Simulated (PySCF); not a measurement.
**C₆H₁₁BO: runs on many settings**

Aim: see how C₆H₁₁BO (`C=CC(=O)CB(C)C`) answers to the choice of functional, basis, grid and SCF options.

Computed with PySCF 2.14.0, with density-fitted response routines of our own, on a single molecule, in the gas phase or a continuum. Atoms count from 0, in the outputs and in this text.

## 1. The starting structure

19 atoms, charge 0, multiplicity 1; geometry from: GFN2-xTB.

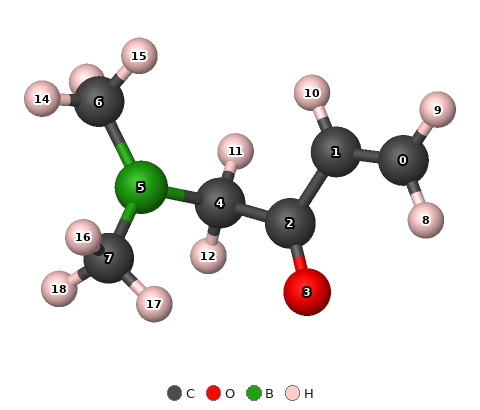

The starting geometry (carbon dark grey, oxygen red, boron green, hydrogen pink), atoms numbered.

## 2. Nuclear shieldings: PBE0/pcSseg-1

What the job is given:

```
{"job": {"kind": "nmr", "xc": "PBE0", "basis": "pcSseg-1"}, "charge": 0, "multiplicity": 1}
C      3.187592    -0.387975     0.557560
C      2.063101    -0.003976    -0.031462
C      0.983633    -0.971965    -0.342439
O      1.013689    -2.121272     0.039989
C     -0.164826    -0.394965    -1.125919
B     -1.225931     0.227758    -0.107420
C     -1.551644     1.766644    -0.183397
C     -1.911579    -0.720297     0.938874
H      3.329293    -1.424647     0.819010
H      3.986122     0.294974     0.794414
H      1.889076     1.025086    -0.311725
H      0.208068     0.330299    -1.848022
H     -0.645680    -1.217500    -1.658079
H     -1.795765     2.081038    -1.197407
H     -2.365249     2.077694     0.466971
H     -0.671662     2.344468     0.100795
H     -2.102574    -0.237206     1.895424
H     -1.347925    -1.632637     1.121567
H     -2.887543    -1.026269     0.558222
```

Level: GIAO PBE0/pcSseg-1 NMR shielding, non-relativistic, gas phase.

Command:

```console
$ OMP_NUM_THREADS=1 python probes_run.py task.json out
```

One launch serves the whole session: the jobs run in the order shown.

Log:

```text
coarse grid: 15512 points
cycle   1  E = -334.6576513831  dE =  8.952e-01  |g| = 8.754e-01  |ddm| = 3.782e+00
cycle   2  E = -334.2736193292  dE =  3.840e-01  |g| = 1.649e+00  |ddm| = 2.694e+00
cycle   3  E = -334.8059395120  dE = -5.323e-01  |g| = 2.726e-01  |ddm| = 2.149e+00
cycle   4  E = -334.8228972404  dE = -1.696e-02  |g| = 4.840e-02  |ddm| = 2.672e-01
cycle   5  E = -334.8233856177  dE = -4.884e-04  |g| = 1.577e-02  |ddm| = 5.019e-02
cycle   6  E = -334.8234404546  dE = -5.484e-05  |g| = 5.761e-03  |ddm| = 1.503e-02
cycle   7  E = -334.8234476978  dE = -7.243e-06  |g| = 2.109e-03  |ddm| = 5.483e-03
final grid: 148760 points
cycle   8  E = -334.8787378560  dE = -2.114e-05  |g| = 1.489e-02  |ddm| = 3.349e-02
cycle   9  E = -334.8786333244  dE =  1.045e-04  |g| = 2.760e-02  |ddm| = 3.539e-02
cycle  10  E = -334.8787829028  dE = -1.496e-04  |g| = 3.347e-03  |ddm| = 2.542e-02
cycle  11  E = -334.8787852252  dE = -2.322e-06  |g| = 3.716e-04  |ddm| = 2.717e-03
cycle  12  E = -334.8787852537  dE = -2.849e-08  |g| = 1.874e-04  |ddm| = 4.604e-04
cycle  13  E = -334.8787852623  dE = -8.631e-09  |g| = 3.420e-05  |ddm| = 1.797e-04
cycle  14  E = -334.8787852626  dE = -3.067e-10  |g| = 8.006e-06  |ddm| = 4.098e-05
converged SCF energy = -334.8787852626

GIAO shielding tensors (ppm)
atom      isotropic    diamagn.    paramagn.     s11        s22        s33       span
  0 C       50.006     252.463    -202.457    -65.812     38.140    177.690    243.501
  1 C       45.095     260.833    -215.738    -70.364     65.068    140.582    210.946
  2 C      -11.910     251.004    -262.913   -102.917    -34.281    101.469    204.386
  3 O     -281.050     400.999    -682.049   -841.380   -370.769    369.000   1210.380
  4 C      128.435     256.365    -127.930     81.804    131.618    171.885     90.081
  5 B       12.561     188.193    -175.632    -57.898    -21.738    117.317    175.215
  6 C      169.224     253.172     -83.948    149.254    172.861    185.557     36.304
  7 C      172.774     253.862     -81.088    149.985    181.081    187.257     37.272
  8 H       24.893      30.777      -5.884     22.041     24.033     28.606      6.566
  9 H       25.840      28.622      -2.782     23.410     25.529     28.580      5.171
 10 H       25.222      34.210      -8.988     20.813     24.200     30.654      9.840
 11 H       28.335      33.748      -5.414     27.846     28.336     28.822      0.976
 12 H       28.974      32.399      -3.425     26.296     27.855     32.771      6.475
 13 H       30.654      30.323       0.330     26.977     29.348     35.637      8.660
 14 H       30.459      30.395       0.064     26.566     29.541     35.270      8.704
 15 H       30.748      32.002      -1.254     27.071     29.471     35.702      8.630
 16 H       30.887      31.328      -0.440     27.310     29.445     35.907      8.597
 17 H       30.009      32.892      -2.882     25.360     29.757     34.910      9.550
 18 H       31.180      29.431       1.749     27.047     29.215     37.279     10.231
```

Run time: 45 s. Hardware: 1 thread of Arm Neoverse N1, shared host; peak memory 0.85 GiB.

The references, computed at this level on geometries of the same kind, shield at (ppm): 1H TMS 31.72, 13C TMS 186.9, 17O H2O 336.1, 11B BF3·OEt2 100.1. Their shielding less the atom's gives the shift. The references are single molecules in the gas phase, so shifts against H2O, NH3, PH3, H3PO4 or CFCl3 are not on the usual liquid scales and can be off by tens of ppm. Atoms listed in one row are averaged.

```csv
atoms,environment,σ (ppm),δ (ppm),δ scaled to CDCl3
C2,ketone carbonyl carbon,-11.9,198.8,192.1
C1,α carbon of a C=C–C=O unit,45.1,141.8,136.5
C0,β carbon of a C=C–C=O unit,50.0,136.9,131.7
C4,"sp3 CH2 bonded to B, α to a carbonyl",128.4,58.5,55.2
"C6, C7",methyl carbon bonded to B,171.0,15.9,13.6
H8,hydrogen on a β carbon of a C=C–C=O unit,24.89,6.82,6.54
H10,hydrogen on an α carbon of a C=C–C=O unit,25.22,6.49,6.23
H9,hydrogen on a β carbon of a C=C–C=O unit,25.84,5.88,5.65
"H11, H12","hydrogen on an sp3 CH2 bonded to B, α to a carbonyl",28.65,3.06,2.99
"H13, H14, H15, H16, H17, H18",hydrogen on a methyl carbon bonded to B,30.66,1.06,1.11
O3,ketone oxygen,-281.0,617.1,–
B5,boron bonded to 3 C,12.6,87.5,–
```

The scaled column applies a straight-line fit of computed shieldings to shifts measured in CDCl3 (root-mean-square error 0.16 ppm for H, 1.9 ppm for C).

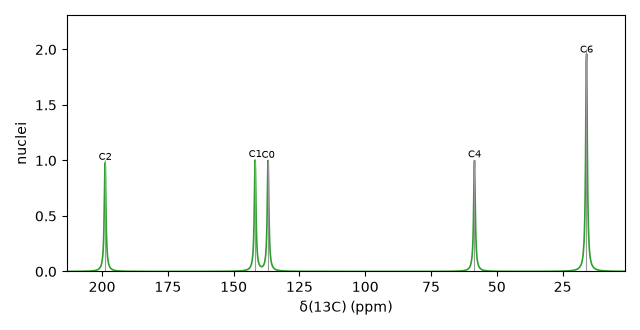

13C lines at the computed shifts, without couplings. Lines are broadened to a width of 0.73 ppm (Lorentzian).

Charges from the same density, by scheme (e):

```csv
atoms,Mulliken,IAO,Hirshfeld,ESP fit
C0,-0.07,-0.24,-0.06,-0.27
C1,-0.28,-0.21,-0.06,-0.35
C2,0.20,0.39,0.16,0.77
O3,-0.37,-0.43,-0.23,-0.53
C4,-0.38,-0.46,-0.15,-0.81
B5,0.43,0.36,0.22,0.84
"C6, C7",-0.50,-0.58,-0.20,-0.78
```

ESP fit charges:

C0 -0.27; C1 -0.35; C2 0.77; O3 -0.53; C4 -0.81; B5 0.84; C6 -0.76; C7 -0.80; H8 0.17; H9 0.17; H10 0.17; H11 0.17; H12 0.20; H13 0.17; H14 0.16; H15 0.16; H16 0.17; H17 0.18; H18 0.18

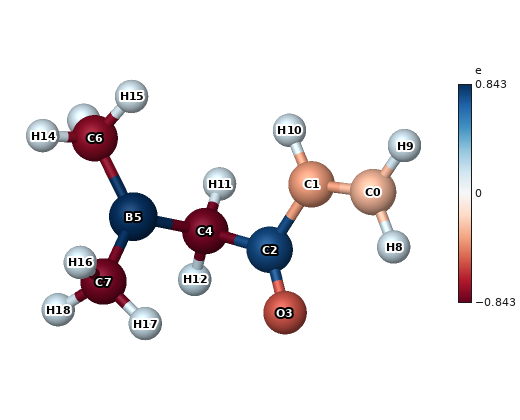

ESP fit charges, as colours on the atoms.

Mayer bond orders: C0–C1 1.94, C1–C2 0.96, C2–O3 1.97, C2–C4 1.02, C4–B5 0.93, B5–C6 1.06, B5–C7 1.09.

## 3. Excited states and response: PBE0/def2-SVPD

Settings changed since step 2:

```diff
@@ -1,2 +1,2 @@
-{"job": {"kind": "nmr", "xc": "PBE0", "basis": "pcSseg-1"}, "charge": 0, "multiplicity": 1}
+{"job": {"kind": "uv", "xc": "PBE0", "basis": "def2-SVPD", "nstates": 6, "ntriplets": 2}, "charge": 0, "multiplicity": 1}
 C      3.187592    -0.387975     0.557560
```

Method: TDDFT PBE0/def2-SVPD, vertical, gas phase, core orbitals frozen in the response.

Log:

```text
coarse grid: 15512 points
cycle   1  E = -334.4770157109  dE =  8.272e-01  |g| = 8.438e-01  |ddm| = 6.518e+00
cycle   2  E = -334.0871600973  dE =  3.899e-01  |g| = 1.627e+00  |ddm| = 3.367e+00
cycle   3  E = -334.6210455913  dE = -5.339e-01  |g| = 2.600e-01  |ddm| = 2.529e+00
cycle   4  E = -334.6369098742  dE = -1.586e-02  |g| = 4.772e-02  |ddm| = 4.071e-01
cycle   5  E = -334.6374152744  dE = -5.054e-04  |g| = 1.426e-02  |ddm| = 8.282e-02
cycle   6  E = -334.6374634258  dE = -4.815e-05  |g| = 4.875e-03  |ddm| = 2.842e-02
cycle   7  E = -334.6374685346  dE = -5.109e-06  |g| = 2.024e-03  |ddm| = 1.026e-02
final grid: 148760 points
cycle   8  E = -334.6917825594  dE = -2.704e-05  |g| = 1.387e-02  |ddm| = 1.619e-01
cycle   9  E = -334.6916894563  dE =  9.310e-05  |g| = 2.548e-02  |ddm| = 4.717e-02
cycle  10  E = -334.6918236468  dE = -1.342e-04  |g| = 3.223e-03  |ddm| = 3.074e-02
cycle  11  E = -334.6918258791  dE = -2.232e-06  |g| = 3.612e-04  |ddm| = 4.228e-03
cycle  12  E = -334.6918259069  dE = -2.781e-08  |g| = 1.788e-04  |ddm| = 8.595e-04
cycle  13  E = -334.6918259150  dE = -8.099e-09  |g| = 3.435e-05  |ddm| = 3.573e-04
cycle  14  E = -334.6918259154  dE = -3.254e-10  |g| = 7.638e-06  |ddm| = 7.916e-05
converged SCF energy = -334.6918259154

Static polarisability (au): isotropic 89.980, principal 72.460 88.305 109.175

Singlet excitations
state   eV       nm        f      main configurations
  1   3.5511    349.1   0.00385   H->L 0.96
  2   5.5486    223.5   0.03036   H->L+1 0.88
  3   5.7402    216.0   0.13130   H-2->L 0.60, H-1->L 0.27
  4   5.7891    214.2   0.09281   H-1->L 0.65, H-2->L 0.26
  5   5.8791    210.9   0.02360   H-3->L 0.82
  6   6.6698    185.9   0.01023   H->L+2 0.96

Triplet excitations (Tamm-Dancoff, eV): 3.0999 3.5814
```

Wall time 77 s (1 thread of Arm Neoverse N1, shared host); peak memory 0.99 GiB.

The orbitals next to the gap, with their largest atomic shares:

```csv
orbital,eV,atoms
HOMO−3,-8.97,"C6 27 %, B5 23 %, C7 14 %"
HOMO−2,-8.84,"B5 22 %, C4 21 %, C7 21 %"
HOMO−1,-8.22,"C1 34 %, C0 34 %, O3 15 %"
HOMO,-7.22,"O3 59 %, C4 12 %, C2 11 %"
LUMO,-1.87,"C0 22 %, C2 18 %, O3 15 %"
LUMO+1,-0.40,"B5 37 %, C6 11 %, C7 10 %"
LUMO+2,0.36,"B5 36 %, C6 10 %, H15 6 %"
```

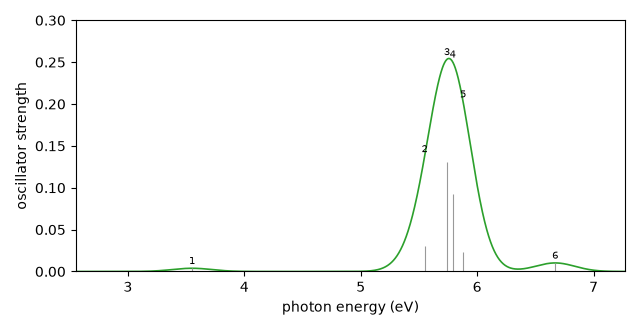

Absorption spectrum from the 6 singlet states computed; above the last one it falls off for lack of states. Lines are broadened to a width of 0.40 eV (Gaussian).

Ground-state properties from the same run:

```csv
property,computed
dipole moment (D),2.80
polarisability (Å³),13.33
HOMO–LUMO gap (eV),5.35
−ε(HOMO) (eV),7.22
```

## 4. NMR shieldings: X3LYP/pcSseg-1 in chloroform

Settings changed since step 3:

```diff
@@ -1,2 +1,2 @@
-{"job": {"kind": "uv", "xc": "PBE0", "basis": "def2-SVPD", "nstates": 6, "ntriplets": 2}, "charge": 0, "multiplicity": 1}
+{"job": {"kind": "nmr", "xc": "X3LYP", "basis": "pcSseg-1", "solvent": "chloroform", "pop": true}, "charge": 0, "multiplicity": 1}
 C      3.187592    -0.387975     0.557560
```

With the program's defaults for keys left out, this is: GIAO X3LYP/pcSseg-1 NMR shielding, non-relativistic, IEF-PCM chloroform.

Log:

```text
coarse grid: 15512 points
cycle   1  E = -334.8881516878  dE =  8.564e-01  |g| = 9.343e-01  |ddm| = 3.806e+00
cycle   2  E = -334.5169263714  dE =  3.712e-01  |g| = 1.667e+00  |ddm| = 2.553e+00
cycle   3  E = -335.0513872650  dE = -5.345e-01  |g| = 2.910e-01  |ddm| = 1.989e+00
cycle   4  E = -335.0701529904  dE = -1.877e-02  |g| = 4.575e-02  |ddm| = 2.645e-01
cycle   5  E = -335.0706024145  dE = -4.494e-04  |g| = 1.313e-02  |ddm| = 4.280e-02
cycle   6  E = -335.0706428915  dE = -4.048e-05  |g| = 3.758e-03  |ddm| = 1.224e-02
cycle   7  E = -335.0706456489  dE = -2.757e-06  |g| = 1.566e-03  |ddm| = 3.477e-03
final grid: 148760 points
cycle   8  E = -335.1408570407  dE = -3.926e-05  |g| = 9.381e-03  |ddm| = 2.788e-02
cycle   9  E = -335.1408323495  dE =  2.469e-05  |g| = 1.444e-02  |ddm| = 1.743e-02
cycle  10  E = -335.1408759785  dE = -4.363e-05  |g| = 2.867e-03  |ddm| = 1.273e-02
cycle  11  E = -335.1408774923  dE = -1.514e-06  |g| = 2.435e-04  |ddm| = 2.307e-03
cycle  12  E = -335.1408775005  dE = -8.195e-09  |g| = 1.753e-04  |ddm| = 3.082e-04
cycle  13  E = -335.1408775080  dE = -7.467e-09  |g| = 2.888e-05  |ddm| = 1.440e-04
cycle  14  E = -335.1408775082  dE = -2.103e-10  |g| = 7.673e-06  |ddm| = 3.017e-05
converged SCF energy = -335.1408775082

GIAO shielding tensors (ppm)
atom      isotropic    diamagn.    paramagn.     s11        s22        s33       span
  0 C       44.626     251.877    -207.250    -72.082     32.007    173.954    246.036
  1 C       38.808     259.887    -221.079    -78.278     58.139    136.564    214.842
  2 C      -22.435     251.222    -273.657   -109.672    -55.114     97.481    207.153
  3 O     -243.430     403.544    -646.974   -758.924   -337.422    366.056   1124.980
  4 C      123.164     255.709    -132.545     76.536    125.935    167.021     90.485
  5 B        8.533     188.766    -180.233    -62.279    -24.984    112.863    175.142
  6 C      165.373     251.515     -86.141    145.471    168.336    182.313     36.842
  7 C      169.153     252.410     -83.257    147.379    176.701    183.379     36.000
  8 H       25.057      31.021      -5.964     22.133     24.285     28.753      6.620
  9 H       25.816      28.493      -2.677     23.503     25.414     28.531      5.028
 10 H       25.148      34.283      -9.136     20.835     24.027     30.581      9.746
 11 H       28.320      33.699      -5.380     27.906     28.293     28.761      0.855
 12 H       29.163      32.266      -3.104     26.588     28.091     32.808      6.220
 13 H       30.710      30.235       0.474     27.127     29.481     35.522      8.395
 14 H       30.631      30.370       0.262     26.844     29.786     35.264      8.420
 15 H       30.738      32.029      -1.290     27.147     29.536     35.532      8.385
 16 H       30.963      31.368      -0.405     27.461     29.603     35.825      8.364
 17 H       30.391      33.348      -2.956     25.881     30.229     35.064      9.184
 18 H       31.165      29.330       1.835     27.127     29.353     37.014      9.887
```

Run time: 49 s. Hardware: 1 thread of Arm Neoverse N1, shared host; peak memory 1 GiB.

Key values: δ C2 205.2, C1 144.0, C0 138.2, C4 59.6, H8 6.74, H10 6.65 ppm.

[end of part 1 of 2]
